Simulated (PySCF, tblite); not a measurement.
# CH6Ge2O2Se: geometry, infrared bands and NMR shifts

Aim: predict the infrared bands and NMR shifts of CH6Ge2O2Se (`O=[C](O)[GeH2][Se][GeH3]`).

Computed with tblite 0.8.0 and PySCF 2.14.0, with density-fitted response routines of our own, on a single molecule in the gas phase. Atoms count from 0, in the outputs and in this text.

### Step 1. The molecule as given

12 atoms, charge 0, multiplicity 1; geometry from: force field or distance geometry start.

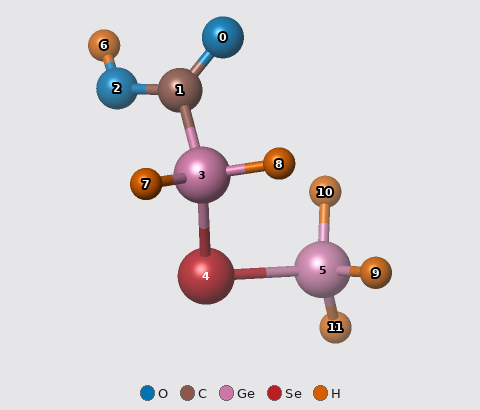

As it starts; oxygen blue, carbon brown, germanium pink, selenium red, hydrogen orange, atoms numbered; sticks join atoms by distance.

### Step 2. Optimising the geometry with GFN2-xTB

The job: settings as JSON, then the geometry in Å.

```
{"job": {"kind": "relax", "xc": "GFN2-xTB", "basis": "xTB"}, "charge": 0, "multiplicity": 1}
O      2.108600    -0.041700     1.650700
C      1.897300    -0.170200     0.405600
O      2.472200    -1.198400    -0.338400
Ge     0.763900     1.101100    -0.485200
Se    -1.026600    -0.032800    -1.559500
Ge    -2.576300    -0.379500     0.191300
H      3.063400    -1.872400     0.088200
H      1.606300     1.909300    -1.469100
H      0.141100     1.960000     0.645700
H     -2.934000     1.044000     0.740200
H     -1.724500    -1.126200     1.281900
H     -3.790200    -1.193900    -0.257900
```

Launch:

```
$ OMP_NUM_THREADS=1 python probes_run.py task.json out
```

One launch serves the whole session: the jobs run in the order shown.

Standard output:

```text
step      E/eV     max force
  0    -554.55439    5.138
  1    -554.76578    4.976
  2    -554.92568    0.737
  3    -554.96337    0.561
  4    -555.06614    0.671
  5    -555.09225    0.576
  6    -555.11830    0.244
  7    -555.12316    0.194
  8    -555.13055    0.219
  9    -555.13356    0.186
 10    -555.13707    0.161
 11    -555.13945    0.173
 12    -555.14226    0.200
 13    -555.14510    0.219
 14    -555.14775    0.174
 15    -555.14944    0.109
 16    -555.15020    0.061
 17    -555.15050    0.043
 18    -555.15074    0.057
 19    -555.15111    0.082
 20    -555.15168    0.097
 21    -555.15232    0.080
 22    -555.15281    0.059
 23    -555.15311    0.050
 24    -555.15347    0.086
 25    -555.15420    0.133
 26    -555.15544    0.160
 27    -555.15677    0.122
 28    -555.15755    0.082
 29    -555.15802    0.052
 30    -555.15840    0.068
 31    -555.15901    0.086
 32    -555.15979    0.091
 33    -555.16052    0.070
 34    -555.16106    0.079
 35    -555.16166    0.079
 36    -555.16255    0.092
 37    -555.16367    0.090
 38    -555.16464    0.079
 39    -555.16526    0.077
 40    -555.16566    0.126
 41    -555.16618    0.169
 42    -555.16713    0.109
 43    -555.17035    0.112
 44    -555.17231    0.189
 45    -555.17375    0.304
 46    -555.17611    0.251
 47    -555.17871    0.260
 48    -555.18026    0.082
 49    -555.18007    0.504
 50    -555.18190    0.116
 51    -555.18286    0.085
 52    -555.18734    0.213
 53    -555.18923    0.250
 54    -555.19237    0.088
 55    -555.18261    1.205
 56    -555.19380    0.101
 57    -555.19471    0.069
 58    -555.19046    0.990
 59    -555.19690    0.078
 60    -555.19814    0.071
 61    -555.19284    1.002
 62    -555.20048    0.075
 63    -555.20179    0.082
 64    -555.19736    0.969
 65    -555.20485    0.092
 66    -555.20621    0.110
 67    -555.20793    0.407
 68    -555.20932    0.125
 69    -555.21002    0.088
 70    -555.21143    0.068
 71    -555.21225    0.069
 72    -555.21352    0.102
 73    -555.21453    0.078
 74    -555.21511    0.058
 75    -555.21536    0.043
 76    -555.21546    0.032
 77    -555.21557    0.030
 78    -555.21580    0.034
 79    -555.21639    0.047
 80    -555.21671    0.051
 81    -555.21699    0.041
 82    -555.21721    0.044
 83    -555.21750    0.050
 84    -555.21791    0.068
 85    -555.21864    0.133
 86    -555.22005    0.218
 87    -555.22273    0.319
 88    -555.22647    0.377
 89    -555.23200    0.306
 90    -555.24030    0.242
 91    -555.23815    0.844
 92    -555.24656    0.664
 93    -555.24978    0.694
 94    -555.26543    0.140
 95    -555.27356    0.246
 96    -555.28168    0.193
 97    -555.29393    0.286
 98    -555.29495    0.381
 99    -555.29859    0.264
100    -555.30180    0.192
101    -555.30624    0.140
102    -555.31263    0.287
103    -555.31910    0.326
104    -555.32538    0.231
105    -555.32711    0.123
106    -555.32837    0.108
107    -555.32910    0.048
108    -555.32938    0.053
109    -555.32956    0.034
110    -555.32974    0.037
111    -555.33004    0.048
112    -555.33042    0.069
113    -555.33088    0.064
114    -555.33124    0.043
115    -555.33144    0.026
116    -555.33156    0.043
117    -555.33165    0.043
118    -555.33172    0.037
119    -555.33180    0.024
120    -555.33188    0.021
121    -555.33197    0.021
122    -555.33205    0.019
123    -555.33210    0.013
124    -555.33212    0.011
125    -555.33214    0.012
126    -555.33217    0.013
127    -555.33219    0.013
128    -555.33222    0.012
129    -555.33225    0.013
130    -555.33228    0.010
```

Step by step: (not every step is listed)

| step | energy from step 0 (eV) | largest force (eV/Å) |
| --- | --- | --- |
| 0 | 0.0000 | 5.1379 |
| 1 | -0.2114 | 4.9757 |
| 2 | -0.3713 | 0.7371 |
| 3 | -0.4090 | 0.5605 |
| 4 | -0.5118 | 0.6707 |
| 5 | -0.5379 | 0.5761 |
| 6 | -0.5639 | 0.2443 |
| 7 | -0.5688 | 0.1937 |
| 8 | -0.5762 | 0.2185 |
| 19 | -0.5967 | 0.0823 |
| 30 | -0.6040 | 0.0678 |
| 41 | -0.6118 | 0.1686 |
| 52 | -0.6329 | 0.2130 |
| 63 | -0.6474 | 0.0816 |
| 74 | -0.6607 | 0.0581 |
| 85 | -0.6643 | 0.1326 |
| 96 | -0.7273 | 0.1933 |
| 107 | -0.7747 | 0.0482 |
| 118 | -0.7773 | 0.0373 |
| 125 | -0.7777 | 0.0121 |
| 126 | -0.7778 | 0.0133 |
| 127 | -0.7778 | 0.0129 |
| 128 | -0.7778 | 0.0118 |
| 129 | -0.7779 | 0.0134 |
| 130 | -0.7779 | 0.0100 |

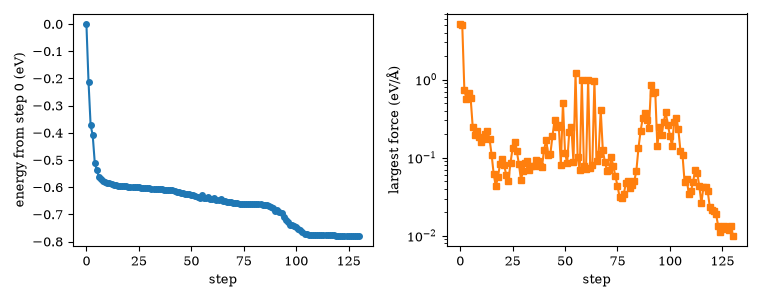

Energy and largest force along the relaxation.

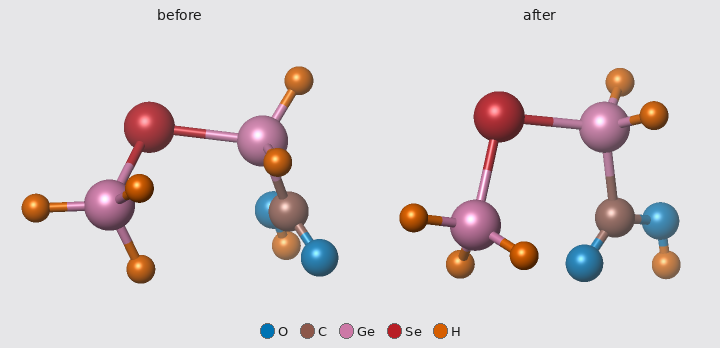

The geometry before (left) and after (right).

Close pairs (by a distance rule), those that changed most:

| bond | before (Å) | after (Å) | change (Å) |
| --- | --- | --- | --- |
| Ge5–H10 | 1.572 | 1.495 | -0.078 |
| C1–Ge3 | 1.922 | 1.996 | +0.074 |
| Ge5–H9 | 1.567 | 1.495 | -0.072 |
| C1–O2 | 1.393 | 1.323 | -0.070 |
| O0–C1 | 1.269 | 1.205 | -0.064 |
| Ge3–Se4 | 2.376 | 2.318 | -0.058 |
| Ge3–H8 | 1.551 | 1.516 | -0.034 |
| Ge3–H7 | 1.527 | 1.509 | -0.018 |

The end geometry stands in the next job.

### Step 3. Vibrational analysis with GFN2-xTB

The job: settings as JSON, then the geometry in Å.

```
{"job": {"kind": "ir", "xc": "GFN2-xTB", "basis": "xTB"}, "charge": 0, "multiplicity": 1}
O      0.593590    -0.819939     1.158304
C      1.308936    -0.204804     0.408737
O      2.621786    -0.362726     0.364086
Ge     0.716208     1.151555    -0.930535
Se    -1.466802     0.625081    -1.504280
Ge    -2.124929    -0.566013     0.426800
H      2.930167    -1.025728     1.010594
H      1.649710     1.096733    -2.114322
H      0.872022     2.521801    -0.299954
H     -1.854068     0.181183     1.692721
H     -1.622322    -1.973678     0.446828
H     -3.623100    -0.624150     0.234376
```

Standard output:

```text
mode    cm-1     km/mol
  1      20.7      0.39
  2      41.7      1.60
  3      87.2      2.41
  4     110.0      3.97
  5     224.5      1.44
  6     239.4     13.85
  7     262.4      7.97
  8     303.9      1.96
  9     322.7     26.62
 10     357.1     28.59
 11     435.7     27.85
 12     456.8     62.03
 13     514.8     17.99
 14     576.7    209.03
 15     605.0    293.92
 16     653.8     28.16
 17     712.7    133.41
 18     726.4    663.33
 19     809.2    374.49
 20     814.3     83.49
 21     868.6    148.26
 22    1133.1    235.54
 23    1212.3     61.78
 24    1734.6    366.11
 25    1851.7    258.13
 26    1901.6    175.91
 27    1939.7    411.01
 28    1999.4    307.11
 29    2048.3    418.60
 30    3326.1     15.17
```

Which atoms move in the most intense modes:

| cm⁻¹ | km/mol | atoms |
| --- | --- | --- |
| 605 | 293.9 | H8 60 %, C1 20 %, H6 10 % |
| 726 | 663.3 | H11 34 %, H10 31 %, H9 31 % |
| 809 | 374.5 | H7 46 %, H8 43 % |
| 1735 | 366.1 | C1 60 %, O0 38 % |
| 1852 | 258.1 | H8 83 %, H7 16 % |
| 1940 | 411.0 | H7 83 %, H8 15 % |
| 1999 | 307.1 | H10 40 %, H9 35 %, H11 24 % |
| 2048 | 418.6 | H9 51 %, H10 47 % |

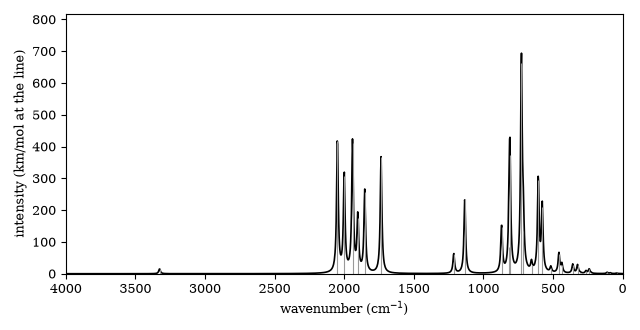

The infrared spectrum from these modes, unscaled. Lines are broadened to a width of 14 cm⁻¹ (Lorentzian).

### Step 4. NMR shieldings: PBE0/pcSseg-1

Settings changed since step 3:

```diff
@@ -1,2 +1,2 @@
-{"job": {"kind": "ir", "xc": "GFN2-xTB", "basis": "xTB"}, "charge": 0, "multiplicity": 1}
+{"job": {"kind": "nmr", "xc": "PBE0", "basis": "pcSseg-1"}, "charge": 0, "multiplicity": 1}
 O      0.593590    -0.819939     1.158304
```

With the program's defaults for keys left out, this is: GIAO PBE0/pcSseg-1 NMR shielding, non-relativistic, gas phase.

Standard output:

```text
coarse grid: 52536 points
cycle   1  E = -6745.8194656319  dE = -1.498e+00  |g| = 1.601e+00  |ddm| = 3.606e+00
cycle   2  E = -6745.3917624124  dE =  4.277e-01  |g| = 2.084e+00  |ddm| = 1.895e+00
cycle   3  E = -6745.9790211144  dE = -5.873e-01  |g| = 6.199e-01  |ddm| = 1.524e+00
cycle   4  E = -6746.0437083330  dE = -6.469e-02  |g| = 1.715e-01  |ddm| = 4.052e-01
cycle   5  E = -6746.0476711654  dE = -3.963e-03  |g| = 5.586e-02  |ddm| = 1.166e-01
cycle   6  E = -6746.0481724794  dE = -5.013e-04  |g| = 1.224e-02  |ddm| = 3.695e-02
cycle   7  E = -6746.0481928943  dE = -2.041e-05  |g| = 2.475e-03  |ddm| = 9.014e-03
cycle   8  E = -6746.0481937278  dE = -8.335e-07  |g| = 4.648e-04  |ddm| = 1.765e-03
final grid: 105008 points
cycle   9  E = -6746.0481118791  dE = -9.068e-09  |g| = 6.761e-04  |ddm| = 1.452e-03
cycle  10  E = -6746.0481116846  dE =  1.944e-07  |g| = 1.245e-03  |ddm| = 1.317e-03
cycle  11  E = -6746.0481119540  dE = -2.693e-07  |g| = 1.668e-04  |ddm| = 8.093e-04
cycle  12  E = -6746.0481119590  dE = -5.000e-09  |g| = 1.987e-05  |ddm| = 1.395e-04
cycle  13  E = -6746.0481119590  dE = -3.820e-11  |g| = 4.280e-06  |ddm| = 1.896e-05
converged SCF energy = -6746.0481119590

GIAO shielding tensors (ppm)
atom      isotropic    diamagn.    paramagn.     s11        s22        s33       span
  0 O     -157.173     405.357    -562.530   -453.584   -237.958    220.023    673.608
  1 C        0.646     254.659    -254.013    -97.120     29.862     69.196    166.316
  2 O      104.020     391.621    -287.601    -61.282    145.249    228.094    289.376
  3 Ge    1469.024    2753.857   -1284.833   1371.252   1392.299   1643.522    272.270
  4 Se    2454.955    3001.177    -546.222   2239.574   2518.803   2606.487    366.913
  5 Ge    1502.907    2754.516   -1251.609   1381.914   1501.340   1625.466    243.552
  6 H       24.786      30.391      -5.605     18.317     21.807     34.233     15.916
  7 H       26.571      27.551      -0.980     19.161     21.404     39.149     19.988
  8 H       26.518      27.518      -1.000     19.151     21.444     38.959     19.808
  9 H       26.741      29.086      -2.344     19.829     22.251     38.144     18.315
 10 H       26.784      29.168      -2.383     19.690     22.001     38.662     18.972
 11 H       27.286      28.055      -0.769     19.416     22.465     39.978     20.563
```

Wall time 47 s (1 thread of Arm Neoverse V1, shared host); peak memory 0.87 GiB.

Shifts follow as δ = σ(reference) − σ, with reference shieldings (ppm) from runs at the same level and on the same kind of geometry: 1H TMS 31.72, 13C TMS 186.9, 17O H2O 336.1, 77Se Me2Se 1758, 73Ge GeMe4 1331. The references are single molecules in the gas phase, so shifts against H2O, NH3, PH3, H3PO4 or CFCl3 are not on the usual liquid scales and can be off by tens of ppm. Atoms listed in one row are averaged.

| atoms | environment | σ (ppm) | δ (ppm) |
| --- | --- | --- | --- |
| C1 | carbonyl carbon | 0.6 | 186.3 |
| H6 | hydrogen on an acid hydroxyl oxygen | 24.79 | 6.93 |
| H7, H8 | hydrogen on a germanium bonded to C, Se | 26.54 | 5.17 |
| H9, H10, H11 | hydrogen on a germanium bonded to Se | 26.94 | 4.78 |
| O0 | carbonyl oxygen | -157.2 | 493.3 |
| O2 | acid hydroxyl oxygen | 104.0 | 232.1 |
| Ge3 | germanium bonded to C, Se, 2 H | 1469 | -138 |
| Ge5 | germanium bonded to Se, 3 H | 1503 | -172 |
| Se4 | selenium bonded to 2 Ge | 2455 | -697 |

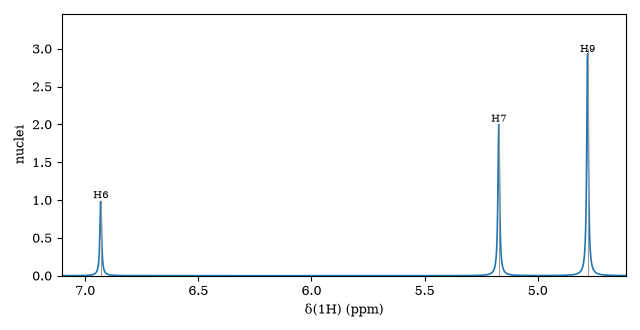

1H lines at the computed shifts, without couplings. Lines are broadened to a width of 0.01 ppm (Lorentzian).

Charges from the same density, by scheme (e):

| atoms | Mulliken | IAO | Hirshfeld | ESP fit |
| --- | --- | --- | --- | --- |
| O0 | -0.41 | -0.44 | -0.23 | -0.43 |
| C1 | 0.24 | 0.32 | 0.13 | 0.51 |
| O2 | -0.35 | -0.46 | -0.16 | -0.54 |
| Ge3 | 0.48 | 0.48 | 0.28 | 0.13 |
| Se4 | -0.51 | -0.30 | -0.14 | -0.20 |
| Ge5 | 0.26 | 0.41 | 0.25 | 0.01 |

IAO charges:

| atom | value (e) |
| --- | --- |
| O0 | -0.44 |
| C1 | 0.32 |
| O2 | -0.46 |
| Ge3 | 0.48 |
| Se4 | -0.30 |
| Ge5 | 0.41 |
| H6 | 0.37 |
| H7 | -0.07 |
| H8 | -0.08 |
| H9 | -0.07 |
| H10 | -0.07 |
| H11 | -0.09 |

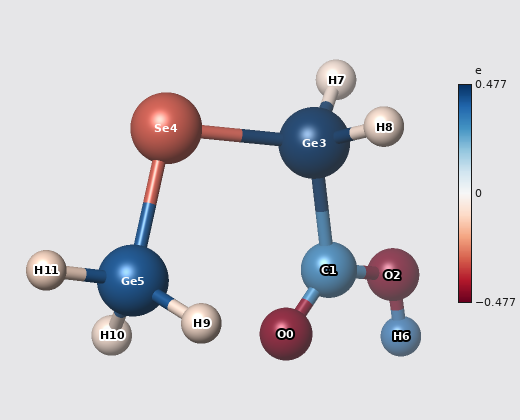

IAO charges, as colours on the atoms.

Mayer bond orders: O0–C1 1.84, C1–O2 1.13, C1–Ge3 0.74, Ge3–Se4 1.01, Se4–Ge5 0.90.

### Step 5. Summary of results

| quantity | value |
| --- | --- |
| strongest single infrared mode (GFN2-xTB) | 726 cm⁻¹, 663 km/mol |
| zero-point energy (GFN2-xTB) | 37.6 kcal/mol |
| 13C shifts against TMS (PBE0/pcSseg-1) | 186.3 ppm |
| 1H shifts against TMS (PBE0/pcSseg-1, means over atoms taken as alike) | 6.93, 5.17, 4.78 ppm |
| 17O shifts against H2O (PBE0/pcSseg-1) | 493.3, 232.1 ppm |
| 73Ge shifts against GeMe4 (PBE0/pcSseg-1) | -138, -172 ppm |
| 77Se shifts against Me2Se (PBE0/pcSseg-1) | -697 ppm |

**Reading.** Over 130 steps the energy fell by 0.778 eV; of the close pairs, Ge5–H10 changed most, 1.572 to 1.495 Å. No mode is imaginary among the 30: a minimum at this level. The strongest single mode, at 726 cm⁻¹, has its largest shares on H11, H10 and H9 (the list is cut at 3 atoms). GFN2-xTB is a fitted tight-binding method: band positions and strengths are rough. Its intensities can rank the bands wrongly. At PBE0/pcSseg-1: The widest tensor belongs to O0: span 674 ppm, with a paramagnetic part of -563 ppm. Spin-orbit coupling is left out, which matters for shieldings and couplings at and beside the heavy atoms.
